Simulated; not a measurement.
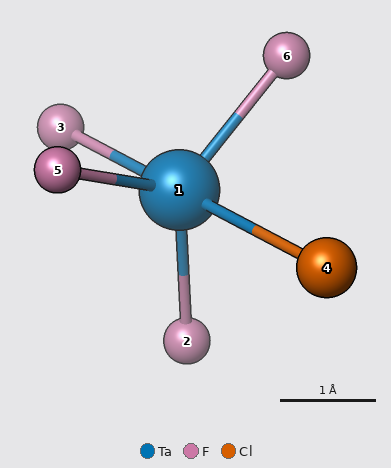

*The input geometry (ball-and-stick view, seen at a tilt; atoms are numbered from 1 in the order of the input). Sticks mark near contacts.*

Bond lengths as drawn: Cl–Ta 2.34 Å and F–Ta 1.86 to 1.89 Å.

# TaClF4: molecular dynamics (part 1 of 5)

TaClF4, computed with RKS B3LYP/def2-SVP.

It belongs to a series of runs on one base structure; here: dynamics from the start. Figures and captions count atoms from 1; the log counts them from 0 in places.

What the program printed
```
Engine: dft, aarch64-unknown-linux-gnu
Functional definition: B3LYP
  parameter a0 = 0.2
  parameter ax = 0.72
  parameter ac = 0.81
  exchange = (1 - a0 - ax)*slater_x + ax*b88_x + a0*exact_x
  correlation = (1 - ac)*vwn_rpa_c + ac*lyp_c
1074 factors; integrals over basis functions are off by at most 2.7e-4 eV
mean field evaluation 1: about -24930.3293 eV, gradient 7.1e1 eV
mean field evaluation 2: about -24861.7287 eV, gradient 2.2e2 eV
mean field evaluation 4: about -24938.9676 eV, gradient 1.2e1 eV
mean field evaluation 8: about -24939.2737 eV, gradient 4.1e-1 eV
mean field evaluation 16: about -24939.2742 eV, gradient 1.3e-5 eV
mean field -24939.27421959 eV, -916.5014231228 hartree, gradient 1.3e-5 eV, S^2 0.000000; 0 other end points of the search recorded, 0 dependent functions left out
the calculation of the forces begins
reference -24939.27451603 eV, -916.5014340168 hartree; 33, 33 occupied and 73, 73 virtual orbitals, 1074 factors
md step     0: t =     0.00 fs  T =   250.0 K  F+E_penalty+E_count = -24939.27421959 eV  E_kin = 0.193890 eV  (30 SCF iters)
these checks for a lower state are left out or cut short: starts, cluster_reference, orbital_swaps, neighbouring_geometries, increment
1074 factors; integrals over basis functions are off by at most 2.7e-4 eV
mean field -24939.26982723 eV, -916.5012617065 hartree, gradient 1.2e-5 eV, S^2 0.000000; 0 other end points of the search recorded, 0 dependent functions left out
the calculation of the forces begins
reference -24939.27012373 eV, -916.5012726026 hartree; 33, 33 occupied and 73, 73 virtual orbitals, 1074 factors
md step     1: t =     2.00 fs  T =   267.3 K  F+E_penalty+E_count = -24939.26982723 eV  E_kin = 0.207280 eV  (31 SCF iters)
[... from here on the SCF iterations and repeated set-up lines of each step are left out, up to the last step ...]
md step     2: t =     4.00 fs  T =   234.2 K  F+E_penalty+E_count = -24939.25730647 eV  E_kin = 0.181664 eV  (32 SCF iters)
md step     3: t =     6.00 fs  T =   231.5 K  F+E_penalty+E_count = -24939.24167294 eV  E_kin = 0.179547 eV  (31 SCF iters)
md step     4: t =     8.00 fs  T =   206.7 K  F+E_penalty+E_count = -24939.22750499 eV  E_kin = 0.160339 eV  (32 SCF iters)
md step     5: t =    10.00 fs  T =   194.6 K  F+E_penalty+E_count = -24939.21722205 eV  E_kin = 0.150912 eV  (32 SCF iters)
md step     6: t =    12.00 fs  T =   171.5 K  F+E_penalty+E_count = -24939.21067983 eV  E_kin = 0.132973 eV  (32 SCF iters)
md step     7: t =    14.00 fs  T =   165.5 K  F+E_penalty+E_count = -24939.20932233 eV  E_kin = 0.128370 eV  (33 SCF iters)
md step     8: t =    16.00 fs  T =   166.0 K  F+E_penalty+E_count = -24939.21404650 eV  E_kin = 0.128775 eV  (33 SCF iters)
md step     9: t =    18.00 fs  T =   186.3 K  F+E_penalty+E_count = -24939.22022839 eV  E_kin = 0.144471 eV  (33 SCF iters)
md step    10: t =    20.00 fs  T =   181.3 K  F+E_penalty+E_count = -24939.22309702 eV  E_kin = 0.140589 eV  (33 SCF iters)
md step    11: t =    22.00 fs  T =   180.8 K  F+E_penalty+E_count = -24939.22131881 eV  E_kin = 0.140257 eV  (33 SCF iters)
md step    12: t =    24.00 fs  T =   181.7 K  F+E_penalty+E_count = -24939.21334189 eV  E_kin = 0.140942 eV  (33 SCF iters)
md step    13: t =    26.00 fs  T =   171.2 K  F+E_penalty+E_count = -24939.19913754 eV  E_kin = 0.132809 eV  (33 SCF iters)
md step    14: t =    28.00 fs  T =   127.6 K  F+E_penalty+E_count = -24939.18162861 eV  E_kin = 0.098969 eV  (33 SCF iters)
md step    15: t =    30.00 fs  T =   106.1 K  F+E_penalty+E_count = -24939.16566617 eV  E_kin = 0.082308 eV  (33 SCF iters)
md step    16: t =    32.00 fs  T =   101.4 K  F+E_penalty+E_count = -24939.15373181 eV  E_kin = 0.078609 eV  (33 SCF iters)
md step    17: t =    34.00 fs  T =    84.1 K  F+E_penalty+E_count = -24939.14635138 eV  E_kin = 0.065200 eV  (32 SCF iters)
md step    18: t =    36.00 fs  T =    77.6 K  F+E_penalty+E_count = -24939.14479530 eV  E_kin = 0.060209 eV  (31 SCF iters)
md step    19: t =    38.00 fs  T =    93.1 K  F+E_penalty+E_count = -24939.14970278 eV  E_kin = 0.072197 eV  (33 SCF iters)
md step    20: t =    40.00 fs  T =   111.6 K  F+E_penalty+E_count = -24939.15955258 eV  E_kin = 0.086550 eV  (33 SCF iters)
md step    21: t =    42.00 fs  T =   157.3 K  F+E_penalty+E_count = -24939.17087938 eV  E_kin = 0.121994 eV  (32 SCF iters)
md step    22: t =    44.00 fs  T =   168.6 K  F+E_penalty+E_count = -24939.17801399 eV  E_kin = 0.130745 eV  (34 SCF iters)
md step    23: t =    46.00 fs  T =   179.4 K  F+E_penalty+E_count = -24939.17840687 eV  E_kin = 0.139126 eV  (34 SCF iters)
md step    24: t =    48.00 fs  T =   205.3 K  F+E_penalty+E_count = -24939.17090167 eV  E_kin = 0.159218 eV  (34 SCF iters)
md step    25: t =    50.00 fs  T =   198.7 K  F+E_penalty+E_count = -24939.15585200 eV  E_kin = 0.154142 eV  (34 SCF iters)
md step    26: t =    52.00 fs  T =   159.1 K  F+E_penalty+E_count = -24939.14017761 eV  E_kin = 0.123358 eV  (34 SCF iters)
md step    27: t =    54.00 fs  T =   149.1 K  F+E_penalty+E_count = -24939.12840852 eV  E_kin = 0.115629 eV  (33 SCF iters)
md step    28: t =    56.00 fs  T =   154.5 K  F+E_penalty+E_count = -24939.12362030 eV  E_kin = 0.119791 eV  (32 SCF iters)
md step    29: t =    58.00 fs  T =   145.3 K  F+E_penalty+E_count = -24939.12818138 eV  E_kin = 0.112717 eV  (34 SCF iters)
md step    30: t =    60.00 fs  T =   180.5 K  F+E_penalty+E_count = -24939.14002404 eV  E_kin = 0.139978 eV  (34 SCF iters)
md step    31: t =    62.00 fs  T =   213.0 K  F+E_penalty+E_count = -24939.15680568 eV  E_kin = 0.165232 eV  (34 SCF iters)
md step    32: t =    64.00 fs  T =   233.6 K  F+E_penalty+E_count = -24939.17444209 eV  E_kin = 0.181155 eV  (33 SCF iters)
md step    33: t =    66.00 fs  T =   270.0 K  F+E_penalty+E_count = -24939.18822647 eV  E_kin = 0.209429 eV  (32 SCF iters)
md step    34: t =    68.00 fs  T =   279.3 K  F+E_penalty+E_count = -24939.19530297 eV  E_kin = 0.216625 eV  (32 SCF iters)
md step    35: t =    70.00 fs  T =   276.0 K  F+E_penalty+E_count = -24939.19448209 eV  E_kin = 0.214041 eV  (31 SCF iters)
md step    36: t =    72.00 fs  T =   280.4 K  F+E_penalty+E_count = -24939.18797520 eV  E_kin = 0.217502 eV  (33 SCF iters)
md step    37: t =    74.00 fs  T =   287.9 K  F+E_penalty+E_count = -24939.18027751 eV  E_kin = 0.223301 eV  (31 SCF iters)
md step    38: t =    76.00 fs  T =   259.2 K  F+E_penalty+E_count = -24939.17572727 eV  E_kin = 0.201051 eV  (33 SCF iters)
md step    39: t =    78.00 fs  T =   247.0 K  F+E_penalty+E_count = -24939.17533665 eV  E_kin = 0.191544 eV  (32 SCF iters)
md step    40: t =    80.00 fs  T =   266.6 K  F+E_penalty+E_count = -24939.17957478 eV  E_kin = 0.206763 eV  (32 SCF iters)
md step    41: t =    82.00 fs  T =   270.4 K  F+E_penalty+E_count = -24939.18696697 eV  E_kin = 0.209679 eV  (33 SCF iters)
md step    42: t =    84.00 fs  T =   351.6 K  F+E_penalty+E_count = -24939.19983797 eV  E_kin = 0.272697 eV  (33 SCF iters)
md step    43: t =    86.00 fs  T =   371.4 K  F+E_penalty+E_count = -24939.21726066 eV  E_kin = 0.288074 eV  (32 SCF iters)
md step    44: t =    88.00 fs  T =   411.6 K  F+E_penalty+E_count = -24939.23353356 eV  E_kin = 0.319224 eV  (32 SCF iters)
md step    45: t =    90.00 fs  T =   393.4 K  F+E_penalty+E_count = -24939.24526334 eV  E_kin = 0.305139 eV  (32 SCF iters)
md step    46: t =    92.00 fs  T =   401.2 K  F+E_penalty+E_count = -24939.25122297 eV  E_kin = 0.311141 eV  (33 SCF iters)
md step    47: t =    94.00 fs  T =   375.5 K  F+E_penalty+E_count = -24939.25091279 eV  E_kin = 0.291190 eV  (33 SCF iters)
md step    48: t =    96.00 fs  T =   333.2 K  F+E_penalty+E_count = -24939.24696818 eV  E_kin = 0.258393 eV  (32 SCF iters)
md step    49: t =    98.00 fs  T =   301.6 K  F+E_penalty+E_count = -24939.24117519 eV  E_kin = 0.233936 eV  (33 SCF iters)
md step    50: t =   100.00 fs  T =   304.5 K  F+E_penalty+E_count = -24939.23364735 eV  E_kin = 0.236152 eV  (33 SCF iters)
md step    51: t =   102.00 fs  T =   285.1 K  F+E_penalty+E_count = -24939.22603751 eV  E_kin = 0.221115 eV  (33 SCF iters)
md step    52: t =   104.00 fs  T =   293.6 K  F+E_penalty+E_count = -24939.22005925 eV  E_kin = 0.227688 eV  (31 SCF iters)
md step    53: t =   106.00 fs  T =   266.4 K  F+E_penalty+E_count = -24939.21692605 eV  E_kin = 0.206592 eV  (32 SCF iters)
md step    54: t =   108.00 fs  T =   240.6 K  F+E_penalty+E_count = -24939.21622866 eV  E_kin = 0.186618 eV  (31 SCF iters)
md step    55: t =   110.00 fs  T =   250.3 K  F+E_penalty+E_count = -24939.21476286 eV  E_kin = 0.194118 eV  (32 SCF iters)
md step    56: t =   112.00 fs  T =   252.9 K  F+E_penalty+E_count = -24939.21045105 eV  E_kin = 0.196138 eV  (32 SCF iters)
md step    57: t =   114.00 fs  T =   255.6 K  F+E_penalty+E_count = -24939.20245309 eV  E_kin = 0.198211 eV  (32 SCF iters)
md step    58: t =   116.00 fs  T =   233.4 K  F+E_penalty+E_count = -24939.19017358 eV  E_kin = 0.180990 eV  (33 SCF iters)
md step    59: t =   118.00 fs  T =   245.0 K  F+E_penalty+E_count = -24939.17312479 eV  E_kin = 0.190016 eV  (32 SCF iters)
md step    60: t =   120.00 fs  T =   203.4 K  F+E_penalty+E_count = -24939.15265333 eV  E_kin = 0.157710 eV  (34 SCF iters)
md step    61: t =   122.00 fs  T =   192.3 K  F+E_penalty+E_count = -24939.13369540 eV  E_kin = 0.149160 eV  (32 SCF iters)
md step    62: t =   124.00 fs  T =   148.2 K  F+E_penalty+E_count = -24939.11818978 eV  E_kin = 0.114970 eV  (33 SCF iters)
md step    63: t =   126.00 fs  T =   134.8 K  F+E_penalty+E_count = -24939.10742564 eV  E_kin = 0.104532 eV  (33 SCF iters)
md step    64: t =   128.00 fs  T =   126.2 K  F+E_penalty+E_count = -24939.10161217 eV  E_kin = 0.097872 eV  (33 SCF iters)
md step    65: t =   130.00 fs  T =   119.7 K  F+E_penalty+E_count = -24939.10016508 eV  E_kin = 0.092839 eV  (33 SCF iters)
md step    66: t =   132.00 fs  T =   122.7 K  F+E_penalty+E_count = -24939.10116889 eV  E_kin = 0.095195 eV  (33 SCF iters)
md step    67: t =   134.00 fs  T =   125.5 K  F+E_penalty+E_count = -24939.10214887 eV  E_kin = 0.097363 eV  (33 SCF iters)
md step    68: t =   136.00 fs  T =   131.7 K  F+E_penalty+E_count = -24939.10022289 eV  E_kin = 0.102148 eV  (33 SCF iters)
md step    69: t =   138.00 fs  T =   118.8 K  F+E_penalty+E_count = -24939.09579779 eV  E_kin = 0.092123 eV  (32 SCF iters)
md step    70: t =   140.00 fs  T =   150.4 K  F+E_penalty+E_count = -24939.09182192 eV  E_kin = 0.116654 eV  (33 SCF iters)
md step    71: t =   142.00 fs  T =   162.7 K  F+E_penalty+E_count = -24939.08811410 eV  E_kin = 0.126145 eV  (33 SCF iters)
md step    72: t =   144.00 fs  T =   149.0 K  F+E_penalty+E_count = -24939.08631849 eV  E_kin = 0.115532 eV  (33 SCF iters)
md step    73: t =   146.00 fs  T =   142.1 K  F+E_penalty+E_count = -24939.09052623 eV  E_kin = 0.110233 eV  (32 SCF iters)
md step    74: t =   148.00 fs  T =   148.9 K  F+E_penalty+E_count = -24939.10017901 eV  E_kin = 0.115502 eV  (32 SCF iters)
md step    75: t =   150.00 fs  T =   149.7 K  F+E_penalty+E_count = -24939.11300802 eV  E_kin = 0.116064 eV  (33 SCF iters)
md step    76: t =   152.00 fs  T =   174.7 K  F+E_penalty+E_count = -24939.12885035 eV  E_kin = 0.135521 eV  (33 SCF iters)
md step    77: t =   154.00 fs  T =   184.9 K  F+E_penalty+E_count = -24939.14388290 eV  E_kin = 0.143422 eV  (30 SCF iters)
md step    78: t =   156.00 fs  T =   214.4 K  F+E_penalty+E_count = -24939.15648646 eV  E_kin = 0.166283 eV  (33 SCF iters)
md step    79: t =   158.00 fs  T =   228.7 K  F+E_penalty+E_count = -24939.16644103 eV  E_kin = 0.177378 eV  (33 SCF iters)
md step    80: t =   160.00 fs  T =   205.3 K  F+E_penalty+E_count = -24939.17469166 eV  E_kin = 0.159229 eV  (33 SCF iters)
md step    81: t =   162.00 fs  T =   230.6 K  F+E_penalty+E_count = -24939.18276814 eV  E_kin = 0.178872 eV  (33 SCF iters)
md step    82: t =   164.00 fs  T =   267.9 K  F+E_penalty+E_count = -24939.19027172 eV  E_kin = 0.207793 eV  (32 SCF iters)
md step    83: t =   166.00 fs  T =   268.9 K  F+E_penalty+E_count = -24939.19624128 eV  E_kin = 0.208523 eV  (33 SCF iters)
md step    84: t =   168.00 fs  T =   294.4 K  F+E_penalty+E_count = -24939.20003012 eV  E_kin = 0.228320 eV  (33 SCF iters)
md step    85: t =   170.00 fs  T =   296.8 K  F+E_penalty+E_count = -24939.20187813 eV  E_kin = 0.230174 eV  (31 SCF iters)
md step    86: t =   172.00 fs  T =   297.2 K  F+E_penalty+E_count = -24939.20337420 eV  E_kin = 0.230471 eV  (32 SCF iters)
md step    87: t =   174.00 fs  T =   258.1 K  F+E_penalty+E_count = -24939.20521902 eV  E_kin = 0.200179 eV  (32 SCF iters)
md step    88: t =   176.00 fs  T =   258.9 K  F+E_penalty+E_count = -24939.20626116 eV  E_kin = 0.200763 eV  (33 SCF iters)
md step    89: t =   178.00 fs  T =   239.4 K  F+E_penalty+E_count = -24939.20328347 eV  E_kin = 0.185664 eV  (33 SCF iters)
md step    90: t =   180.00 fs  T =   237.8 K  F+E_penalty+E_count = -24939.19585394 eV  E_kin = 0.184401 eV  (33 SCF iters)
md step    91: t =   182.00 fs  T =   239.1 K  F+E_penalty+E_count = -24939.18522558 eV  E_kin = 0.185472 eV  (33 SCF iters)
md step    92: t =   184.00 fs  T =   215.1 K  F+E_penalty+E_count = -24939.17292379 eV  E_kin = 0.166809 eV  (33 SCF iters)
md step    93: t =   186.00 fs  T =   201.0 K  F+E_penalty+E_count = -24939.16033201 eV  E_kin = 0.155883 eV  (33 SCF iters)
md step    94: t =   188.00 fs  T =   198.1 K  F+E_penalty+E_count = -24939.14784643 eV  E_kin = 0.153623 eV  (33 SCF iters)
md step    95: t =   190.00 fs  T =   185.2 K  F+E_penalty+E_count = -24939.13835900 eV  E_kin = 0.143650 eV  (32 SCF iters)
md step    96: t =   192.00 fs  T =   192.3 K  F+E_penalty+E_count = -24939.13516256 eV  E_kin = 0.149105 eV  (31 SCF iters)
md step    97: t =   194.00 fs  T =   184.3 K  F+E_penalty+E_count = -24939.13440400 eV  E_kin = 0.142965 eV  (33 SCF iters)
md step    98: t =   196.00 fs  T =   180.0 K  F+E_penalty+E_count = -24939.13261125 eV  E_kin = 0.139630 eV  (33 SCF iters)
md step    99: t =   198.00 fs  T =   181.2 K  F+E_penalty+E_count = -24939.12852441 eV  E_kin = 0.140568 eV  (33 SCF iters)
md step   100: t =   200.00 fs  T =   174.2 K  F+E_penalty+E_count = -24939.12450834 eV  E_kin = 0.135094 eV  (33 SCF iters)
md step   101: t =   202.00 fs  T =   160.5 K  F+E_penalty+E_count = -24939.12128557 eV  E_kin = 0.124497 eV  (33 SCF iters)
md step   102: t =   204.00 fs  T =   120.5 K  F+E_penalty+E_count = -24939.11767444 eV  E_kin = 0.093486 eV  (33 SCF iters)
md step   103: t =   206.00 fs  T =   112.1 K  F+E_penalty+E_count = -24939.11459074 eV  E_kin = 0.086974 eV  (33 SCF iters)
md step   104: t =   208.00 fs  T =   117.8 K  F+E_penalty+E_count = -24939.11277023 eV  E_kin = 0.091380 eV  (32 SCF iters)
md step   105: t =   210.00 fs  T =   134.6 K  F+E_penalty+E_count = -24939.11469592 eV  E_kin = 0.104424 eV  (33 SCF iters)
md step   106: t =   212.00 fs  T =   131.6 K  F+E_penalty+E_count = -24939.12007966 eV  E_kin = 0.102035 eV  (32 SCF iters)
md step   107: t =   214.00 fs  T =   139.5 K  F+E_penalty+E_count = -24939.12736728 eV  E_kin = 0.108212 eV  (33 SCF iters)
md step   108: t =   216.00 fs  T =   160.6 K  F+E_penalty+E_count = -24939.13702931 eV  E_kin = 0.124541 eV  (33 SCF iters)
md step   109: t =   218.00 fs  T =   190.3 K  F+E_penalty+E_count = -24939.14669165 eV  E_kin = 0.147584 eV  (33 SCF iters)
md step   110: t =   220.00 fs  T =   172.8 K  F+E_penalty+E_count = -24939.15422460 eV  E_kin = 0.134038 eV  (33 SCF iters)
md step   111: t =   222.00 fs  T =   179.4 K  F+E_penalty+E_count = -24939.15913959 eV  E_kin = 0.139113 eV  (33 SCF iters)
md step   112: t =   224.00 fs  T =   170.4 K  F+E_penalty+E_count = -24939.16208496 eV  E_kin = 0.132171 eV  (33 SCF iters)
md step   113: t =   226.00 fs  T =   179.8 K  F+E_penalty+E_count = -24939.16270784 eV  E_kin = 0.139434 eV  (33 SCF iters)
md step   114: t =   228.00 fs  T =   195.7 K  F+E_penalty+E_count = -24939.16088555 eV  E_kin = 0.151797 eV  (33 SCF iters)
md step   115: t =   230.00 fs  T =   195.2 K  F+E_penalty+E_count = -24939.15721209 eV  E_kin = 0.151397 eV  (31 SCF iters)
md step   116: t =   232.00 fs  T =   171.3 K  F+E_penalty+E_count = -24939.15208987 eV  E_kin = 0.132874 eV  (32 SCF iters)
md step   117: t =   234.00 fs  T =   147.9 K  F+E_penalty+E_count = -24939.14753766 eV  E_kin = 0.114683 eV  (33 SCF iters)
md step   118: t =   236.00 fs  T =   119.9 K  F+E_penalty+E_count = -24939.14637843 eV  E_kin = 0.093009 eV  (32 SCF iters)
md step   119: t =   238.00 fs  T =   126.8 K  F+E_penalty+E_count = -24939.14955599 eV  E_kin = 0.098307 eV  (32 SCF iters)
md step   120: t =   240.00 fs  T =   129.9 K  F+E_penalty+E_count = -24939.15529415 eV  E_kin = 0.100732 eV  (32 SCF iters)
md step   121: t =   242.00 fs  T =   158.1 K  F+E_penalty+E_count = -24939.16329368 eV  E_kin = 0.122647 eV  (33 SCF iters)
md step   122: t =   244.00 fs  T =   164.5 K  F+E_penalty+E_count = -24939.17110428 eV  E_kin = 0.127579 eV  (34 SCF iters)
md step   123: t =   246.00 fs  T =   184.2 K  F+E_penalty+E_count = -24939.17722571 eV  E_kin = 0.142823 eV  (33 SCF iters)
md step   124: t =   248.00 fs  T =   189.9 K  F+E_penalty+E_count = -24939.18113296 eV  E_kin = 0.147250 eV  (33 SCF iters)
md step   125: t =   250.00 fs  T =   190.7 K  F+E_penalty+E_count = -24939.18227171 eV  E_kin = 0.147899 eV  (33 SCF iters)
md step   126: t =   252.00 fs  T =   192.4 K  F+E_penalty+E_count = -24939.18039841 eV  E_kin = 0.149245 eV  (34 SCF iters)
md step   127: t =   254.00 fs  T =   190.6 K  F+E_penalty+E_count = -24939.17592290 eV  E_kin = 0.147790 eV  (34 SCF iters)
md step   128: t =   256.00 fs  T =   216.3 K  F+E_penalty+E_count = -24939.16987105 eV  E_kin = 0.167731 eV  (34 SCF iters)
md step   129: t =   258.00 fs  T =   221.8 K  F+E_penalty+E_count = -24939.16081865 eV  E_kin = 0.172043 eV  (34 SCF iters)
md step   130: t =   260.00 fs  T =   202.6 K  F+E_penalty+E_count = -24939.15135128 eV  E_kin = 0.157105 eV  (34 SCF iters)
md step   131: t =   262.00 fs  T =   179.4 K  F+E_penalty+E_count = -24939.14665671 eV  E_kin = 0.139139 eV  (34 SCF iters)
md step   132: t =   264.00 fs  T =   223.1 K  F+E_penalty+E_count = -24939.14754288 eV  E_kin = 0.173014 eV  (33 SCF iters)
md step   133: t =   266.00 fs  T =   237.4 K  F+E_penalty+E_count = -24939.15138151 eV  E_kin = 0.184138 eV  (33 SCF iters)
md step   134: t =   268.00 fs  T =   255.6 K  F+E_penalty+E_count = -24939.15677404 eV  E_kin = 0.198261 eV  (32 SCF iters)
md step   135: t =   270.00 fs  T =   272.8 K  F+E_penalty+E_count = -24939.16255951 eV  E_kin = 0.211605 eV  (33 SCF iters)
```

The B3LYP/def2-SVP dynamics run behind this (6 atoms in its input) took 8.5 min of wall time on 2 threads of Arm Neoverse V2, with a peak memory of 0.24 GiB. The command was `dft run input.yaml --threads 2 --pin off --max-ram 3072MiB --backend cpu --events-out ev --progress --plain --runs-dir out`. The host was shared, and the program was a development build.
